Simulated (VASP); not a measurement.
# A VASP study of GdNi (PBEsol + U): structure first, properties next, part 6 of 14

Wanted: the relaxed cell of GdNi and its properties. The start is a cell from a database of measured crystal structures.

VASP 6.6.1, plane waves and PAW; the level of theory is named at each step.

Still holding for the runs below: The k-mesh is coarse for a metal. A U on the itinerant d states of such a compound is hard to justify; it moves the bands at the Fermi level and favours large moments.

So far, largest spin moment in the PAW sphere (μB): step 2 (magnetic order: ferromagnetic) 7.01; step 3 (magnetic order: antiferromagnetic within the cell) 6.95; step 4 (magnetic order: antiferromagnetic, q = (0, 0, 1/2)) 6.96.

### Step 6. Magnetic order: antiferromagnetic, q = (1/2, 1/2, 0)

Level of this step: PBEsol, DFT+U (Gd f 7 eV, Ni d 3 eV), spin-polarised from an antiferromagnetic start; plane waves and PAW (Gd, Ni) (VASP).

Next, a pattern with opposite moments, which needs a doubled cell; q is given in the reciprocal vectors of the primitive cell.

INCAR

```
SYSTEM = GdNi
PREC = Accurate
ENCUT = 450
EDIFF = 1E-06
NELM = 150
ISMEAR = 1
SIGMA = 0.2
LREAL = .FALSE.
ALGO = Normal
GGA = PS
NBANDS = 73
ISPIN = 2
MAGMOM = 7 -7 7 -7 1 -1 1 -1
LDAU = .TRUE.
LDAUTYPE = 2
LDAUL = 3 2
LDAUU = 7 3
LDAUJ = 0 0
LDAUPRINT = 1
LASPH = .TRUE.
LMAXMIX = 6
AMIX = 0.2
BMIX = 1E-04
AMIX_MAG = 0.8
BMIX_MAG = 1E-04
LORBIT = 11
LWAVE = .FALSE.
LCHARG = .FALSE.
KPAR = 8
ISIF = 2
```

POSCAR

```
GdNi
1.0
    3.7780000000    -10.3650000000      0.0000000000
    3.7780000000      0.0000000000      0.0000000000
    0.0000000000      0.0000000000      4.2210000000
Gd Ni
4 4
Direct
    0.3600000000      0.1400000000      0.2500000000
    0.8600000000      0.1400000000      0.2500000000
    0.6400000000      0.8600000000      0.7500000000
    0.1400000000      0.8600000000      0.7500000000
    0.0720000000      0.4280000000      0.2500000000
    0.5720000000      0.4280000000      0.2500000000
    0.9280000000      0.5720000000      0.7500000000
    0.4280000000      0.5720000000      0.7500000000
```

KPOINTS

```
Automatic mesh
0
Gamma
6 6 5
0 0 0
```

PAW data sets: Gd and Ni (PBE family, release 64).

On the command line:

```
mpirun -np 8 vasp_std
```

Log:

```text
[... set-up lines as in an earlier step ...]
 entering main loop
       N       E                     dE             d eps       ncg     rms          rms(c)
DAV:   1     0.131394829617E+04    0.13139E+04   -0.27005E+04 20732   0.666E+03
DAV:   2     0.453012182777E+03   -0.86094E+03   -0.75822E+03 23224   0.123E+03
DAV:   3     0.619867376927E+02   -0.39103E+03   -0.35999E+03 18573   0.406E+02
DAV:   4    -0.199044459066E+02   -0.81891E+02   -0.79203E+02 22303   0.188E+02
DAV:   5    -0.359335637581E+02   -0.16029E+02   -0.15660E+02 27923   0.102E+02    0.408E+02
DAV:   6    -0.605899925269E+02   -0.24656E+02   -0.30986E+01 24394   0.215E+02    0.328E+02
DAV:   7    -0.650910532281E+02   -0.45011E+01   -0.35086E+01 27821   0.856E+01    0.184E+02
DAV:   8    -0.831549812019E+02   -0.18064E+02   -0.12185E+02 25865   0.119E+02    0.516E+01
DAV:   9    -0.625088094225E+02    0.20646E+02   -0.52656E+01 25261   0.327E+02    0.135E+02
DAV:  10    -0.653622363008E+02   -0.28534E+01   -0.29676E+01 26150   0.426E+01    0.101E+02
DAV:  11    -0.663143827030E+02   -0.95215E+00   -0.86793E+00 26664   0.216E+01    0.155E+02
DAV:  12    -0.662270859997E+02    0.87297E-01   -0.31475E+00 25792   0.141E+01    0.244E+02
DAV:  13    -0.663474170864E+02   -0.12033E+00   -0.99455E-01 25640   0.756E+00    0.260E+02
DAV:  14    -0.663233765203E+02    0.24041E-01   -0.12206E+00 23968   0.109E+01    0.218E+02
DAV:  15    -0.663951321560E+02   -0.71756E-01   -0.37633E-01 26192   0.520E+00    0.256E+02
DAV:  16    -0.664587443491E+02   -0.63612E-01   -0.57492E-01 20263   0.852E+00    0.302E+02
DAV:  17    -0.666198142781E+02   -0.16107E+00   -0.41193E-01 26328   0.559E+00    0.300E+02
DAV:  18    -0.665853448674E+02    0.34469E-01   -0.13003E-01 24703   0.400E+00    0.236E+02
DAV:  19    -0.664621174861E+02    0.12323E+00   -0.12467E-01 23496   0.502E+00    0.183E+02
DAV:  20    -0.663636234335E+02    0.98494E-01   -0.12459E-01 25608   0.431E+00    0.117E+02
DAV:  21    -0.663060493852E+02    0.57574E-01   -0.76999E-02 24207   0.248E+00    0.736E+01
DAV:  22    -0.662826675686E+02    0.23382E-01   -0.59317E-02 25768   0.197E+00    0.384E+01
DAV:  23    -0.662800377623E+02    0.26298E-02   -0.19944E-02 27262   0.984E-01    0.239E+01
DAV:  24    -0.662772628714E+02    0.27749E-02   -0.59513E-03 23150   0.706E-01    0.140E+01
DAV:  25    -0.662760383075E+02    0.12246E-02   -0.56485E-03 26811   0.775E-01    0.596E+00
DAV:  26    -0.662758407194E+02    0.19759E-03   -0.30276E-03 27281   0.432E-01    0.168E+00
DAV:  27    -0.662759260039E+02   -0.85284E-04   -0.13734E-03 27001   0.275E-01    0.287E-01
DAV:  28    -0.662759683504E+02   -0.42346E-04   -0.46514E-04 24910   0.185E-01    0.305E-01
DAV:  29    -0.662759979492E+02   -0.29599E-04   -0.29997E-04 27227   0.129E-01    0.364E-01
DAV:  30    -0.662760141104E+02   -0.16161E-04   -0.12868E-04 23763   0.974E-02    0.824E-02
DAV:  31    -0.662760173140E+02   -0.32036E-05   -0.80195E-05 25072   0.755E-02    0.327E-01
DAV:  32    -0.662760203947E+02   -0.30807E-05   -0.42810E-05 23608   0.607E-02    0.114E-01
DAV:  33    -0.662760215744E+02   -0.11797E-05   -0.22463E-05 21304   0.435E-02    0.210E-02
DAV:  34    -0.662760226596E+02   -0.10853E-05   -0.10228E-05 17704   0.331E-02    0.279E-02
DAV:  35    -0.662760230786E+02   -0.41895E-06   -0.42324E-06 13432   0.297E-02
   1 F= -.66276023E+02 E0= -.66269912E+02  d E =-.183328E-01  mag=     0.0000
```

Elapsed: 6 min, on 8 MPI ranks of Intel Xeon 6975P-C (Granite Rapids), shared host; peak memory 6.2 GiB.

From OUTCAR (step 6):

```text
   k-points           NKPTS =     48   k-points in BZ     NKDIM =     48   number of bands    NBANDS=     73

   ENCUT  =  450.0 eV  33.07 Ry    5.75 a.u.  19.08  6.53  7.30*2*pi/ulx,y,z

   NELECT =     112.0000    total number of electrons

atom =   1  type =  1  l = 3

 onsite density matrix

spin component  1

  0.9905 -0.0000  0.0002 -0.0000 -0.0000  0.0000 -0.0000
 -0.0000  0.9907 -0.0000  0.0000 -0.0000  0.0000 -0.0000
  0.0002 -0.0000  0.9905  0.0000 -0.0000 -0.0000  0.0000
 -0.0000  0.0000  0.0000  0.9909  0.0000 -0.0002 -0.0000
 -0.0000 -0.0000 -0.0000  0.0000  0.9903 -0.0000 -0.0001
  0.0000  0.0000 -0.0000 -0.0002 -0.0000  0.9906 -0.0000
 -0.0000 -0.0000  0.0000 -0.0000 -0.0001 -0.0000  0.9905

spin component  2

  0.0023  0.0000  0.0005  0.0000 -0.0000 -0.0000  0.0000
  0.0000  0.0026  0.0000 -0.0000 -0.0000 -0.0000  0.0000
  0.0005  0.0000  0.0020  0.0000  0.0000 -0.0000 -0.0000
  0.0000 -0.0000  0.0000  0.0023 -0.0000 -0.0003 -0.0000
 -0.0000 -0.0000  0.0000 -0.0000  0.0029  0.0000  0.0006
 -0.0000 -0.0000 -0.0000 -0.0003  0.0000  0.0034 -0.0000
  0.0000  0.0000 -0.0000 -0.0000  0.0006 -0.0000  0.0027

 occupancies and eigenvectors

  o =  0.0016  v =  0.0000  0.0000  0.0000  0.0000  0.0000  0.0000  0.0000 -0.6156  0.0000  0.7881  0.0000 -0.0000 -0.0000  0.0000      0.0000  0.0000  0.0000  0.0000  0.0000  0.0000  0.0000  0.0000  0.0000  0.0000  0.0000  0.0000  0.0000  0.0000
  o =  0.0022  v =  0.0000  0.0000  0.0000  0.0000  0.0000  0.0000  0.0000  0.0000  0.0000 -0.0000  0.0000 -0.6479  0.0000  0.7617      0.0000  0.0000  0.0000  0.0000  0.0000  0.0000  0.0000  0.0000  0.0000  0.0000  0.0000  0.0000  0.0000  0.0000
  o =  0.0022  v =  0.0000  0.0000  0.0000  0.0000  0.0000  0.0000  0.0000  0.0000  0.0000 -0.0000  0.9648  0.0000  0.2631 -0.0000      0.0000  0.0000  0.0000  0.0000  0.0000  0.0000  0.0000  0.0000  0.0000  0.0000  0.0000  0.0000  0.0000  0.0000
  o =  0.0026  v =  0.0000  0.0000  0.0000  0.0000  0.0000  0.0000  0.0000  0.0000  1.0000 -0.0000 -0.0000  0.0000 -0.0000 -0.0000      0.0000  0.0000  0.0000  0.0000  0.0000  0.0000  0.0000  0.0000  0.0000  0.0000  0.0000  0.0000  0.0000  0.0000
  o =  0.0027  v =  0.0000  0.0000  0.0000  0.0000  0.0000  0.0000  0.0000 -0.7881 -0.0000 -0.6156 -0.0000  0.0000  0.0000 -0.0000      0.0000  0.0000  0.0000  0.0000  0.0000  0.0000  0.0000  0.0000  0.0000  0.0000  0.0000  0.0000  0.0000  0.0000
  o =  0.0034  v =  0.0000  0.0000  0.0000  0.0000  0.0000  0.0000  0.0000  0.0000  0.0000  0.0000  0.0000  0.7617 -0.0000  0.6479      0.0000  0.0000  0.0000  0.0000  0.0000  0.0000  0.0000  0.0000  0.0000  0.0000  0.0000  0.0000  0.0000  0.0000
  o =  0.0034  v =  0.0000  0.0000  0.0000  0.0000  0.0000  0.0000  0.0000  0.0000  0.0000  0.0000 -0.2631  0.0000  0.9648  0.0000      0.0000  0.0000  0.0000  0.0000  0.0000  0.0000  0.0000  0.0000  0.0000  0.0000  0.0000  0.0000  0.0000  0.0000
  o =  0.9903  v =  0.0000 -0.0000 -0.0000  0.0000 -0.9128  0.0000 -0.4085  0.0000  0.0000  0.0000  0.0000  0.0000  0.0000  0.0000      0.0000  0.0000  0.0000  0.0000  0.0000  0.0000  0.0000  0.0000  0.0000  0.0000  0.0000  0.0000  0.0000  0.0000
  o =  0.9903  v =  0.6392  0.0000 -0.7691  0.0000  0.0000 -0.0000  0.0000  0.0000  0.0000  0.0000  0.0000  0.0000  0.0000  0.0000      0.0000  0.0000  0.0000  0.0000  0.0000  0.0000  0.0000  0.0000  0.0000  0.0000  0.0000  0.0000  0.0000  0.0000
  o =  0.9905  v =  0.0000  0.0000 -0.0000 -0.4764 -0.0000 -0.8792  0.0000  0.0000  0.0000  0.0000  0.0000  0.0000  0.0000  0.0000      0.0000  0.0000  0.0000  0.0000  0.0000  0.0000  0.0000  0.0000  0.0000  0.0000  0.0000  0.0000  0.0000  0.0000
  o =  0.9906  v =  0.0000 -0.0000 -0.0000 -0.0000  0.4085 -0.0000 -0.9128  0.0000  0.0000  0.0000  0.0000  0.0000  0.0000  0.0000      0.0000  0.0000  0.0000  0.0000  0.0000  0.0000  0.0000  0.0000  0.0000  0.0000  0.0000  0.0000  0.0000  0.0000
[...]
o =  0.8157  v =  0.0000 -0.0000  0.7038 -0.0000 -0.7104  0.0000  0.0000  0.0000  0.0000  0.0000      0.0000  0.0000  0.0000  0.0000  0.0000  0.0000  0.0000  0.0000  0.0000  0.0000
  o =  0.8400  v =  0.0000  0.0000  0.0000  0.0000  0.0000  0.0000 -1.0000 -0.0000 -0.0000 -0.0000      0.0000  0.0000  0.0000  0.0000  0.0000  0.0000  0.0000  0.0000  0.0000  0.0000
  o =  0.8483  v =  0.0000  0.0000  0.0000  0.0000  0.0000  0.0000  0.0000 -0.7009  0.0000  0.7133      0.0000  0.0000  0.0000  0.0000  0.0000  0.0000  0.0000  0.0000  0.0000  0.0000
  o =  0.8622  v =  1.0000  0.0000  0.0000  0.0000  0.0000  0.0000  0.0000  0.0000  0.0000  0.0000      0.0000  0.0000  0.0000  0.0000  0.0000  0.0000  0.0000  0.0000  0.0000  0.0000
  o =  0.8678  v =  0.0000  0.0000 -0.7104 -0.0000 -0.7038  0.0000  0.0000  0.0000  0.0000  0.0000      0.0000  0.0000  0.0000  0.0000  0.0000  0.0000  0.0000  0.0000  0.0000  0.0000
  o =  0.8715  v =  0.0000 -0.0000  0.0000 -1.0000  0.0000  0.0000  0.0000  0.0000  0.0000  0.0000      0.0000  0.0000  0.0000  0.0000  0.0000  0.0000  0.0000  0.0000  0.0000  0.0000
  o =  0.8741  v =  0.0000  0.0000  0.0000  0.0000  0.0000  0.0000  0.0000 -0.7133  0.0000 -0.7009      0.0000  0.0000  0.0000  0.0000  0.0000  0.0000  0.0000  0.0000  0.0000  0.0000
  o =  0.8795  v =  0.0000  0.0000  0.0000  0.0000  0.0000  1.0000  0.0000  0.0000  0.0000  0.0000      0.0000  0.0000  0.0000  0.0000  0.0000  0.0000  0.0000  0.0000  0.0000  0.0000
  o =  0.8929  v =  0.0000  0.0000  0.0000  0.0000  0.0000  0.0000 -0.0000  0.0000  1.0000  0.0000      0.0000  0.0000  0.0000  0.0000  0.0000  0.0000  0.0000  0.0000  0.0000  0.0000

 E-fermi :   4.6416

 spin component 1
 k-point     1 :       0.0000    0.0000    0.0000
  band No.  band energies     occupation
    ...
     50       3.1000      1.00000
     51       3.2107      1.00000
     52       3.2532      1.00000
     53       3.3376      1.00000
     54       3.4979      1.00000
     55       5.0906     -0.00335
     56       5.5117     -0.00000
     57       5.5295     -0.00000
     58       5.5886     -0.00000
     59       5.8573     -0.00000
    ...

 k-point     2 :       0.1667    0.0000    0.0000
  band No.  band energies     occupation
    ...
     50       3.0961      1.00000
     51       3.2190      1.00000
     52       3.2552      1.00000
     53       3.3324      1.00000
     54       3.4960      1.00000
     55       5.1063     -0.00246
     56       5.4727     -0.00000
     57       5.5298     -0.00000
     58       5.6045     -0.00000
     59       5.8409     -0.00000
    ...

  Total       -4.5824862     -4.9447750     -5.2278856      0.0000000      0.0000000      0.0000000
  in kB      -44.4186274    -47.9303398    -50.6745672      0.0000000      0.0000000      0.0000000
  external PRESSURE =     -47.6745115 kB  Pullay stress =       0.0000000 kB

 POSITION                                       TOTAL-FORCE (eV/Angst)
 -----------------------------------------------------------------------------------
      1.88900     -3.73140      1.05525        -0.000000     -0.324295     -0.000000
      3.77800     -8.91390      1.05525        -0.000000     -0.324295     -0.000000
      5.66700     -6.63360      3.16575         0.000000      0.324295     -0.000000
      3.77800     -1.45110      3.16575         0.000000      0.324295      0.000000
      1.88900     -0.74628      1.05525         0.000000      0.077451      0.000000
      3.77800     -5.92878      1.05525         0.000000      0.077451     -0.000000
      5.66700     -9.61872      3.16575        -0.000000     -0.077451      0.000000
      3.77800     -4.43622      3.16575        -0.000000     -0.077451      0.000000
 -----------------------------------------------------------------------------------
    total drift:                                0.000000      0.000000     -0.000000

  FREE ENERGIE OF THE ION-ELECTRON SYSTEM (eV)
  ---------------------------------------------------
  free  energy   TOTEN  =       -66.2760230786 eV

  energy  without entropy=      -66.2576903180  energy(sigma->0) =      -66.26991216

 magnetization (x)
# of ion       s       p       d       f       tot
--------------------------------------------------
    1        0.005  -0.067   0.120   6.911   6.969
    2       -0.005   0.067  -0.120  -6.911  -6.969
    3        0.005  -0.067   0.120   6.911   6.969
    4       -0.005   0.067  -0.120  -6.911  -6.969
    5        0.011  -0.032   0.116   0.000   0.094
    6       -0.011   0.032  -0.116   0.000  -0.094
    7        0.011  -0.032   0.116   0.000   0.094
    8       -0.011   0.032  -0.116   0.000  -0.094
--------------------------------------------------
tot          0.000  -0.000   0.000   0.000  -0.000

[... 2 parts as in an earlier step ...]

[... 13 further parts left out ...]
```

This step gave:

- SCF cycles: 35
- irreducible k-points: 48
- symmetry operations: 8
- free energy (TOTEN): -66.2760 eV
- energy at zero smearing: -66.2699 eV
- Fermi energy: 4.642 eV
- pressure: -4.767 GPa

Spin moment in the PAW sphere by atom:

```csv
atom,spin moment in the PAW sphere (μB)
Gd1,6.97
Gd2,-6.97
Gd3,6.97
Gd4,-6.97
Ni5,0.09
Ni6,-0.09
Ni7,0.09
Ni8,-0.09
```

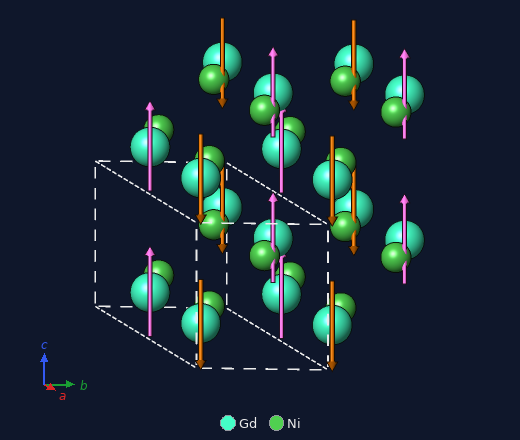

Spin moment in the PAW sphere as arrows, the longest 6.97 μB. Up and down stand for the sign. Arrows give size and sign along the axis of quantisation, drawn up and down the page. The two directions have two colours. 1×2×2 cells are drawn.

Force by atom:

```csv
atom,x (eV/Å),y (eV/Å),z (eV/Å),size
Gd1,0.000,-0.324,0.000,0.324
Gd2,0.000,-0.324,0.000,0.324
Gd3,0.000,0.324,0.000,0.324
Gd4,0.000,0.324,0.000,0.324
Ni5,0.000,0.077,0.000,0.077
Ni6,0.000,0.077,0.000,0.077
Ni7,0.000,-0.077,0.000,0.077
Ni8,0.000,-0.077,0.000,0.077
```

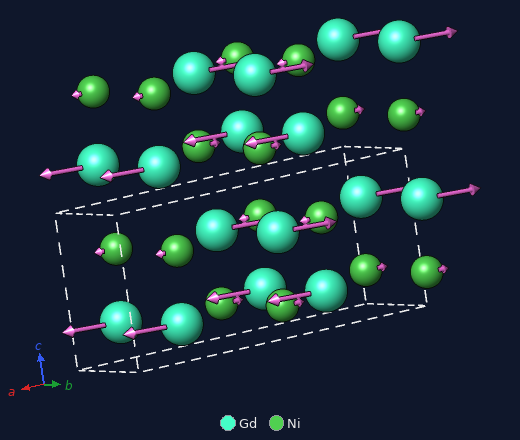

Force as arrows, the longest 0.324 eV/Å. 1×2×2 cells are drawn.

The energy lies +10.9 meV an atom from the first pattern. The run ends antiferromagnetic with a largest moment of 6.97 μB, and the mesh shows no gap.

### Step 7. The orders side by side

This step: collinear orders at PBEsol, DFT+U (Gd f 7 eV, Ni d 3 eV); plane waves and PAW (VASP 6.6.1).

Derived from the runs above.

Patterns, by row:

```csv
start,atoms,energy less that of the first (meV/atom),largest site moment (μB),end state
ferromagnetic,4,0,7.01,ferromagnetic
antiferromagnetic within the cell,4,15.1,6.95,antiferromagnetic
"antiferromagnetic, q = (0, 0, 1/2)",8,7.3,6.96,antiferromagnetic
"antiferromagnetic, q = (1/2, 1/2, 1/2)",8,7.5,6.96,antiferromagnetic
"antiferromagnetic, q = (1/2, 1/2, 0)",8,10.9,6.97,antiferromagnetic
```

The session goes on in the lowest magnetic state found: ferromagnetic. The next one lies 7.3 meV an atom higher.

(Part 6 of 14 ends here.)

[Lines on the potential files, build, host, timing and source positions are cut from VASP's logs without a mark.]

[Logs are printed without paths, hosts, clocks, repeated set-up lines and the standing remarks that a program may print on its own settings, such as how far it seeks lower states.]

[Hosts, paths, dates, database ids (printed as entryN), source tags and the programs' standing remarks are cut or masked in the printed files.]

[A measured line is paired with the nearest computed mode of its activity, which favours agreement.]

[In band tables of VASP the shares of atoms and orbitals are scaled to a sum of 1 inside the atoms' spheres.]
